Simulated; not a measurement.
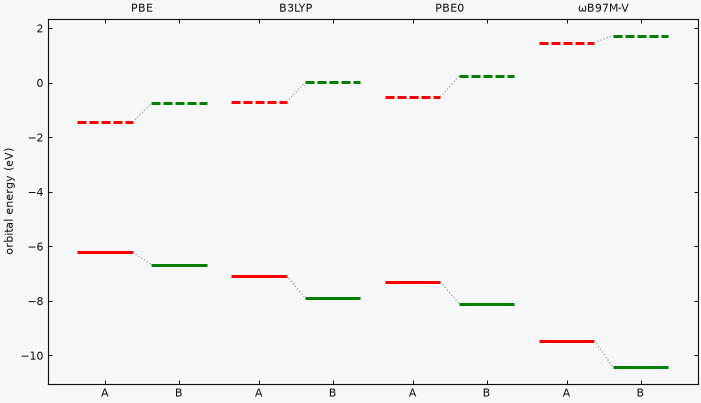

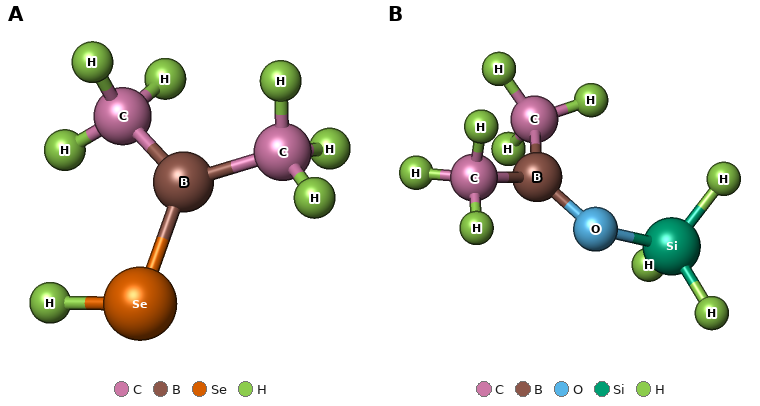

One change: A, C₂H₇BSe (SMILES CB(C)[SeH]), becomes B, C₂H₉BOSi (SMILES CB(C)O[SiH3]). SeH on B is replaced by SiH₃O (bound through O). HOMO (solid) and LUMO (dashed) computed in def2-TZVPP at PBE0-D4/def2-TZVP geometries, both minima by their frequencies, gas phase. Empty levels above zero depend strongly on the basis.

What does the change do to HOMO and LUMO?

PBE: the HOMO falls by 0.44 eV, the LUMO rises by 0.70 eV, and the separation goes from 4.77 to 5.91 eV. B3LYP: the HOMO falls by 0.81 eV, the LUMO rises by 0.71 eV, and the separation goes from 6.38 to 7.90 eV. PBE0: the HOMO falls by 0.79 eV, the LUMO rises by 0.77 eV, and the separation goes from 6.79 to 8.35 eV. ωB97M-V: the HOMO falls by 0.97 eV, the LUMO rises by 0.26 eV, and the separation goes from 10.92 to 12.15 eV.

Do the functionals agree on the effect?

They agree on the direction for both levels; the HOMO shift lies between −0.97 and −0.44 eV and the LUMO shift between 0.26 and 0.77 eV, while the separations themselves differ by up to 6.2 eV between functionals.

Caveats: one conformer of each flexible molecule.
